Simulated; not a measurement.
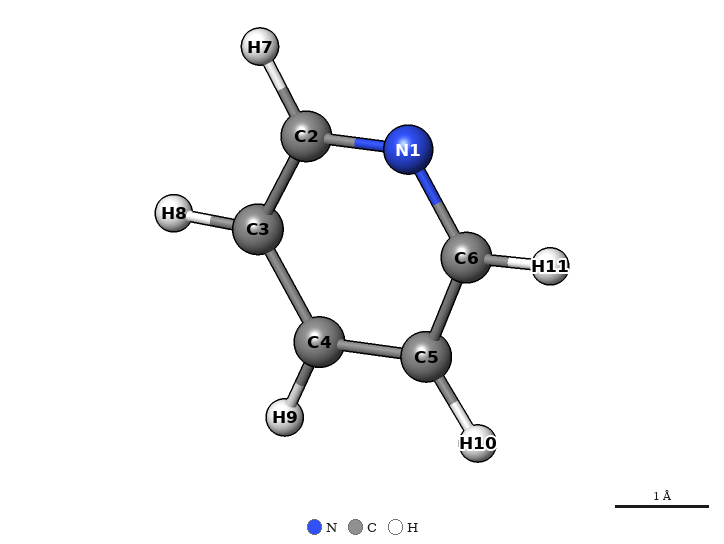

Charge 0, triplet. Geometry: a fixed input geometry, not necessarily a minimum. Basis: def2-SVP. Computed at fixed atoms with the program. R, U and RO name restricted, unrestricted and restricted open-shell orbitals; core potentials come with def2 and Stuttgart sets past Kr, some runs use density fitting (about 1 meV), and each entry rests on the lowest determinant that the runs found.

```xyz
11
charge 0, multiplicity 3
N     0.1934    0.7103   -1.2045
C     0.6289    1.1928   -0.0435
C     0.4650    0.5336    1.1755
C    -0.1895   -0.6958    1.1798
C    -0.6488   -1.2087   -0.0309
C    -0.4307   -0.4647   -1.1911
H     1.1401    2.1624   -0.0794
H     0.8437    0.9780    2.0988
H    -0.3393   -1.2458    2.1125
H    -1.1679   -2.1686   -0.0800
H    -0.7806   -0.8420   -2.1596
```

Give total energies (hartree), correlation energies and ⟨S²⟩ of the determinant for U-MP2 (6 frozen); UHF.

```json
{"method": "UHF", "energy (Eh)": "-246.3872", "correlation (mEh)": "–", "⟨S²⟩": "2.36"}
{"method": "U-MP2 (6 frozen)", "energy (Eh)": "-247.1148", "correlation (mEh)": "-727.6", "⟨S²⟩": "2.36"}
```

The spin state was imposed, and no run here compares it with a lower spin, which may lie lower.
